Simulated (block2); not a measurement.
# DMRG/STO-6G run of BrF (bromine fluoride)

What is the vertical ionisation energy of BrF (bromine fluoride) at DMRG/STO-6G? The job is set up through a Python script.

The calculation is run with block2 0.5.4.

1 further run of the same task is left out (set aside as unsound or not needed).

## (1) Starting point

BrF has 2 atoms, charge 0, and is taken as a singlet. SMILES: `FBr`. Geometry: relaxed at PBE0-D4/def2-TZVP.

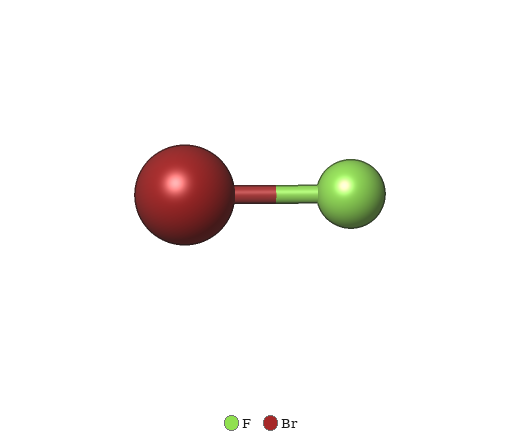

The structure, seen from a chosen angle (fluorine green, bromine red).

## (2) The energy at DMRG/STO-6G

Contents of run_dmrg.py:

```python
import numpy as np
from pyscf import cc, dft, gto, mcscf, mp, scf
from pyblock2._pyscf.ao2mo import integrals as itg
from pyblock2.driver.core import DMRGDriver, SymmetryTypes

mol = gto.M(atom="""
F      0.00000000     0.00000000     0.04386054
Br     0.00000000     0.00000000     3.35753310
""", basis="sto-6g", unit="bohr", verbose=3, max_memory=2000)
print("basis functions = %d" % (mol.nao))
mf = scf.RHF(mol)
mf.conv_tol = 1e-10
mf.max_cycle = 200
mf.kernel()
if not mf.converged:
    mf = mf.newton().run(mf.mo_coeff, mf.mo_occ)
print(f"E(HF) = {mf.e_tot:.10f}")
ref = mf
pt = mp.MP2(ref, frozen=10).run()
mycc = cc.CCSD(ref, frozen=10)
mycc.max_cycle = 150
mycc.kernel()
print("E(MP2) = %.10f" % (pt.e_tot))
if mycc.converged:
    print("CCSD total energy = %.10f" % (mycc.e_tot))
    print("E(CCSD(T)) = %.10f" % (mycc.e_tot + mycc.ccsd_t()))
    print(f"T1 diagnostic = {mycc.get_t1_diagnostic():.4f}")
ks = dft.RKS(mol, xc="pbe").set(conv_tol=1e-9, verbose=3).run()
if ks.converged:
    print(f"E(PBE) = {ks.e_tot:.8f}")
ks = dft.RKS(mol, xc="tpss").set(conv_tol=1e-9, verbose=3).run()
if ks.converged:
    print("E(TPSS) = %.8f" % (ks.e_tot))
ks = dft.RKS(mol, xc="b3lyp").set(conv_tol=1e-9, verbose=3).run()
if ks.converged:
    print("E(B3LYP) = %.8f" % (ks.e_tot))
ks = dft.RKS(mol, xc="camb3lyp").set(conv_tol=1e-9, verbose=3).run()
if ks.converged:
    print(f"E(CAM-B3LYP) = {ks.e_tot:.8f}")
occ_no, mo = mcscf.addons.make_natural_orbitals(mp.MP2(mf, frozen=10).run())
mf.mo_coeff = mo
ncas, n_elec, spin, ecore, h1e, g2e, orb_sym = itg.get_rhf_integrals(mf, ncore=10, ncas=13, pg_symm=False, g2e_symm=1)
dmrg = DMRGDriver(scratch="./tmp", symm_type=SymmetryTypes.SU2, stack_mem=1500 << 20, n_threads=1)
idx = dmrg.orbital_reordering(h1e, g2e, method="gaopt")
print("orbital order:", idx.tolist())
h1e = h1e[np.ix_(idx, idx)]
g2e = g2e[np.ix_(idx, idx, idx, idx)]
orb_sym = np.array(orb_sym)[idx]
dmrg.initialize_system(n_sites=ncas, n_elec=n_elec, spin=spin, orb_sym=orb_sym)
mpo = dmrg.get_qc_mpo(h1e=h1e, g2e=g2e, ecore=ecore, iprint=1)
occs = np.array([1.9] * 12 + [0.1] * 1)[idx]
psi = dmrg.get_random_mps(tag="GS", bond_dim=50, nroots=1, occs=occs)
bond_dims = [50] * 4 + [75] * 2 + [100] * 3
noises = [0.0001] * 4 + [0.0001] * 2 + [1e-05] * 3 + [0]
thrds = [1e-07] * 9
e = dmrg.dmrg(mpo, psi, n_sweeps=15, tol=1e-07, bond_dims=bond_dims, noises=noises, thrds=thrds, iprint=1)
ms, dws, es = dmrg.get_dmrg_results()
print("discarded weight = %.3e" % (dws[-1]))
print(f"E(final) = {e:.10f}")
dm1 = dmrg.get_1pdm(psi)
print("NOONs =", np.round(np.linalg.eigvalsh(dm1)[::-1], 5).tolist())
c_act = mf.mo_coeff[:, 10:23][:, idx]
dm_ao = c_act @ dm1 @ c_act.T + 2 * mf.mo_coeff[:, :10] @ mf.mo_coeff[:, :10].T
print("dipole moment (debye) =", np.round(scf.hf.dip_moment(mol, dm_ao, verbose=0), 4).tolist())
print("max block entropy = %.4f" % (max(dmrg.get_bipartite_entanglement(psi))))
ci = mcscf.CASCI(mf, 13, (12, 12))
ci.fix_spin_(ss=0)
ci.fcisolver.conv_tol = 1e-10
ci.fcisolver.max_cycle = 200
ci.kernel()
print(f"FCI energy = {ci.e_tot:.10f}")
```

Started as:

```bash
$ python run_dmrg.py
```

The log of the run:

```text
basis functions = 23
converged SCF energy = -2658.52901513069
[... 5 lines left out ...]
CCSD total energy = -2658.5750945533
[... 3 lines left out ...]
converged SCF energy = -2659.76012878528
[... 1 line left out ...]
converged SCF energy = -2660.26665349065
[... 1 line left out ...]
converged SCF energy = -2660.2676170063
[... 1 line left out ...]
converged SCF energy = -2660.33141351656
[... 4 lines left out ...]
integral symmetrize error =  0.0
integral cutoff error =  0.0
[... 39 lines left out ...]
Sweep =    6 | Direction =  forward | Bond dimension =  100 | Noise =  1.00e-05 | Dav threshold =  1.00e-07
Time elapsed =      0.641 | E =   -2658.5750944868 | DE = 1.99e-13 | DW = 4.77554e-21

Sweep =    7 | Direction = backward | Bond dimension =  100 | Noise =  1.00e-05 | Dav threshold =  1.00e-07
Time elapsed =      0.728 | E =   -2658.5750944868 | DE = -5.68e-14 | DW = 8.71097e-21

Sweep =    8 | Direction =  forward | Bond dimension =  100 | Noise =  1.00e-05 | Dav threshold =  1.00e-07
Time elapsed =      0.817 | E =   -2658.5750944868 | DE = 5.68e-14 | DW = 1.90440e-21

Sweep =    9 | Direction = backward | Bond dimension =  100 | Noise =  0.00e+00 | Dav threshold =  1.00e-08
Time elapsed =      0.898 | E =   -2658.5750945019 | DE = -1.51e-08 | DW = 6.84771e-21

discarded weight = 6.848e-21
E(final) = -2658.5750945019
NOONs = [2.0, 2.0, 2.0, 2.0, 2.0, 1.99981, 1.99981, 1.99959, 1.99885, 1.99801, 1.99801, 1.91749, 0.08843]
dipole moment (debye) = [-0.0, 0.0, -0.0327]
max block entropy = 0.1878
CASCI E = -2658.57509450753  E(CI) = -209.728957921963  S^2 = 0.0000000
FCI energy = -2658.5750945075
```

It took 14 s on 1 thread of AMD EPYC 7R43 (Zen 3), shared host; peak memory 0.26 GiB.

## (3) The doublet cation: the energy at DMRG/STO-6G

Contents of job.py:

```python
import numpy as np
from pyscf import cc, dft, gto, mcscf, mp, scf
from pyblock2._pyscf.ao2mo import integrals as itg
from pyblock2.driver.core import DMRGDriver, SymmetryTypes
from scipy.stats import linregress

geom = """
F      0.000000     0.000000     0.023210
Br     0.000000     0.000000     1.776730
"""
mol = gto.M(
    atom=geom,
    basis="sto-6g",
    charge=1,
    spin=1,
    verbose=4,
    max_memory=2000,
)
print("basis functions               : %d" % (mol.nao))
mf = scf.ROHF(mol)
mf.conv_tol = 1e-10
mf.max_cycle = 200
mf.kernel()
if not mf.converged:
    mf = mf.newton().run(mf.mo_coeff, mf.mo_occ)
print("reference energy              : %.10f" % (mf.e_tot))
ref = scf.UHF(mol).run(mf.make_rdm1(), conv_tol=1e-10)
pt = mp.MP2(ref, frozen=10).run()
mycc = cc.CCSD(ref, frozen=10)
mycc.max_cycle = 150
mycc.kernel()
print("E(MP2)                        : %.10f" % (pt.e_tot))
if mycc.converged:
    print(f"CCSD total energy             : {mycc.e_tot:.10f}")
    print("CCSD(T) total energy          : %.10f" % (mycc.e_tot + mycc.ccsd_t()))
ks = dft.UKS(mol, xc="pbe").set(conv_tol=1e-9, verbose=3).run(mf.make_rdm1())
if ks.converged:
    print("E(PBE)                        : %.8f" % (ks.e_tot))
ks = dft.UKS(mol, xc="tpss").set(conv_tol=1e-9, verbose=3).run(mf.make_rdm1())
if ks.converged:
    print("E(TPSS)                       : %.8f" % (ks.e_tot))
ks = dft.UKS(mol, xc="b3lyp").set(conv_tol=1e-9, verbose=3).run(mf.make_rdm1())
if ks.converged:
    print(f"E(B3LYP)                      : {ks.e_tot:.8f}")
ks = dft.UKS(mol, xc="camb3lyp").set(conv_tol=1e-9, verbose=3).run(mf.make_rdm1())
if ks.converged:
    print(f"E(CAM-B3LYP)                  : {ks.e_tot:.8f}")
ncas, n_elec, spin, ecore, h1e, g2e, orb_sym = itg.get_rhf_integrals(mf, ncore=10, ncas=13, pg_symm=False, g2e_symm=1)
drv = DMRGDriver(scratch="./tmp", symm_type=SymmetryTypes.SU2, stack_mem=1500 << 20, n_threads=1)
idx = drv.orbital_reordering(h1e, g2e, method="fiedler")
print("orbital order:", idx.tolist())
h1e = h1e[np.ix_(idx, idx)]
g2e = g2e[np.ix_(idx, idx, idx, idx)]
orb_sym = np.array(orb_sym)[idx]
drv.initialize_system(n_sites=ncas, n_elec=n_elec, spin=spin, orb_sym=orb_sym)
mpo = drv.get_qc_mpo(h1e=h1e, g2e=g2e, ecore=ecore, iprint=0)
occs = np.array([1.8] * 11 + [1.0] * 1 + [0.2] * 1)[idx]
mps = drv.get_random_mps(tag="GS", bond_dim=25, nroots=1, occs=occs)
bond_dims = [25] * 4 + [50] * 3 + [100] * 2
noises = [0.0001] * 4 + [0.0001] * 3 + [1e-05] * 2 + [0]
thrds = [1e-07] * 9
e = drv.dmrg(mpo, mps, n_sweeps=15, tol=1e-06, bond_dims=bond_dims, noises=noises, thrds=thrds, iprint=1)
ms, dws, es = drv.get_dmrg_results()
print("discarded weight              : %.3e" % (dws[-1]))
print("final energy                  : %.10f" % (e))
dm1 = drv.get_1pdm(mps)
print("NOONs                         :", np.round(np.linalg.eigvalsh(dm1)[::-1], 5).tolist())
c_act = mf.mo_coeff[:, 10:23][:, idx]
dm_ao = c_act @ dm1 @ c_act.T + 2 * mf.mo_coeff[:, :10] @ mf.mo_coeff[:, :10].T
print("dipole moment (debye)         :", np.round(scf.hf.dip_moment(mol, dm_ao, verbose=0), 4).tolist())
print("largest bipartite entropy     : %.4f" % (max(drv.get_bipartite_entanglement(mps))))
csf, coef = drv.get_csf_coefficients(mps, cutoff=0.1, iprint=1)
print(f"leading coefficient squared   : {np.max(np.abs(coef)) ** 2:.4f}")
mps = drv.adjust_mps(mps, dot=2)[0]
back = [90, 75, 60, 45]
drv.dmrg(mpo, mps, n_sweeps=4 * len(back), tol=0, bond_dims=[m for m in back for _ in range(4)], noises=[0] * (4 * len(back)), thrds=[1e-9] * (4 * len(back)), iprint=1)
ms, dws, es = drv.get_dmrg_results()
ms, dws, es = ms[3::4], dws[3::4], np.array(es)[3::4, 0]
fit = linregress(dws, es)
print("M values                      :", np.round(ms, 1).tolist())
print("discarded weights             :", np.round(dws, 12).tolist())
print("E(M)                          :", np.round(es, 9).tolist())
print(f"E(DW -> 0)                    : {fit.intercept:.8f}")
print("extrapolation error           : %.3e" % (abs(fit.intercept - es.min()) / 5))
ci = mcscf.CASCI(mf, 13, (12, 11))
ci.fix_spin_(ss=0.75)
ci.fcisolver.conv_tol = 1e-10
ci.fcisolver.max_cycle = 200
ci.kernel()
print("exact diagonalisation         : %.10f" % (ci.e_tot))
```

Started as:

```bash
$ python job.py
```

The log of the run:

```text
[INPUT] verbose = 4
[INPUT] num. atoms = 2
[INPUT] num. electrons = 43
[INPUT] charge = 1
[INPUT] spin (= nelec alpha-beta = 2S) = 1
[INPUT] symmetry False subgroup None
[INPUT] Mole.unit = angstrom
[INPUT] Symbol           X                Y                Z      unit          X                Y                Z       unit  Magmom
[INPUT]  1 F      0.000000000000   0.000000000000   0.023210000000 AA    0.000000000000   0.000000000000   0.043860543351 Bohr   0.0
[INPUT]  2 Br     0.000000000000   0.000000000000   1.776730000000 AA    0.000000000000   0.000000000000   3.357533097298 Bohr   0.0

nuclear repulsion = 95.0606901773576
number of shells = 11
number of NR pGTOs = 138
number of NR cGTOs = 23
basis = sto-6g
ecp = {}
CPU time:         0.97
basis functions               : 23

[... 41 lines left out ...]
converged SCF energy = -2658.1941803264
[... 96 lines left out ...]
Init t2, MP2 energy = -0.0321311001343343
[... 22 lines left out ...]
CCSD(T) total energy          : -2658.2652861143
[... 14 lines left out ...]
WARN: HOMO -0.504655456687105 >= LUMO -0.517619839782535
[... 5 lines left out ...]
WARN: HOMO -0.522279292265709 >= LUMO -0.521837195053311
[... 5 lines left out ...]
SCF not converged.
[... 13 lines left out ...]
converged SCF energy = -2659.94269730498  <S^2> = 0.75009106  2S+1 = 2.0000911
[... 55 lines left out ...]
discarded weight              : 1.386e-20
[... 6 lines left out ...]
Sum of weights of included CSF =    0.972457726943458
[... 52 lines left out ...]
Sweep =   15 | Direction = backward | Bond dimension =   45 | Noise =  0.00e+00 | Dav threshold =  1.00e-09
Time elapsed =      2.899 | E =   -2658.2670528055 | DE = 2.84e-14 | DW = 6.03971e-21

M values                      : [90, 75, 60, 45]
discarded weights             : [0.0, 0.0, 0.0, 0.0]
E(M)                          : [-2658.267052806, -2658.267052806, -2658.267052806, -2658.267052806]
E(DW -> 0)                    : -2658.26705281
extrapolation error           : 0.000e+00

******** <class 'pyscf.mcscf.casci.CASCI'> ********
CAS (12e+11e, 13o), ncore = 10, nvir = 0
natorb = False
canonicalization = True
sorting_mo_energy = False
max_memory 2000 MB (current use 329 MB)
******** <class 'pyscf.fci.addons.SpinPenaltyFCISolver'> ********
max. cycles = 200
conv_tol = 1e-10
davidson only = True
linear dependence = 1e-12
level shift = 0.001
max iter space = 12
max_memory 2000 MB
nroots = 1
pspace_size = 400
spin = None
Density matrix diagonal elements [1.99999251 1.99999696 1.99999833 1.99999946 1.99999784 1.99754548
 1.99241677 1.99929725 1.8613042  1.88301036 1.99734573 1.13743698
 0.13165812]
CASCI converged
CASCI E = -2658.26707291107  E(CI) = -209.391811016660  S^2 = 0.7500000
exact diagonalisation         : -2658.2670729111
```

It took 23 s on 1 thread of AMD EPYC 7R43 (Zen 3), shared host; peak memory 0.3 GiB.

## (4) Outcome

Level: DMRG/STO-6G, 10 core orbitals frozen.

```
                                                                   quantity           value
                                           run 1, DMRG/STO-6G: total energy  -2658.57509 Eh
run 1, DMRG/STO-6G: dipole moment (of the density that the program reports)          0.03 D
                         run 1, DMRG/STO-6G: T1 diagnostic of the CCSD step           0.004
                                               doublet cation: total energy  -2658.26705 Eh
                         vertical ionisation energy (to the doublet cation)        8.382 eV
```

What this shows: The vertical ionisation energy comes to 8.38 eV (193 kcal/mol). In a minimal basis such a difference can be off by several eV, whatever the method.
